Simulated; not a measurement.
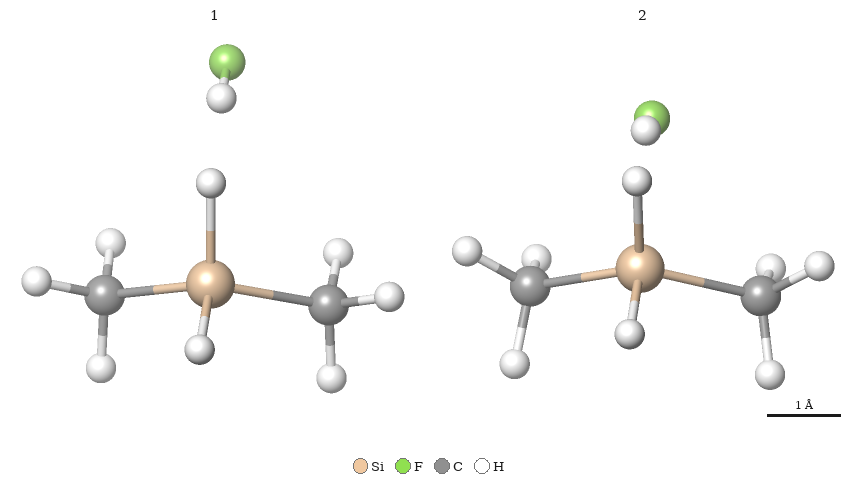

Two geometries of C$_{2}$H$_{9}$FSi (started from a transition state, displaced along its imaginary mode), drawn at one scale. One is the start of a relaxation, the other its converged end. Style: ball-and-stick. Shown at a tilt.

Theory: RKS PBE0-D4/def2-TZVP. Settings: force threshold 0.005 eV/Å; at most 200 steps.

Which geometry has the lower energy?

Answer. Structure 1 is the relaxed one. The energy falls by 133.8 kJ/mol in 14 accepted moves (16 points after the start). Largest force component: 8.4 eV/Å at the start, 0.0048 eV/Å at the end. The line search rejected the trial steps at points 6, 13 of the run, counted from 0. The atom that moves furthest after the best rigid fit is the F atom (0.85 Å). Largest moves by element: F 0.85 Å, H 0.59 Å, Si 0.28 Å, C 0.17 Å. Among the contacts that change: F–Si 2.239 → 3.359 Å, H–Si 1.903 → 2.634 Å, F–H 0.839 → 0.931 Å, H–Si 1.572 → 1.508 Å. Bond angles that change, for instance: H–Si–H 88.6° → 104.9°, C–Si–H 116.8° → 108.5°, Si–C–H 115.8° → 110.4°. Among other motions, groups turn about C–Si by about 25°, C–Si by about 25°.

Time and hardware: the PBE0-D4/def2-TZVP run behind this (13 atoms in its input) took 3.2 min of wall time on 4 threads of AMD EPYC. Launch command: `dft run in.yaml --threads 4 --pin off --events-out ev --progress --plain --max-ram 9574MiB`. The host was shared, so the time is rough. The program was a development build.
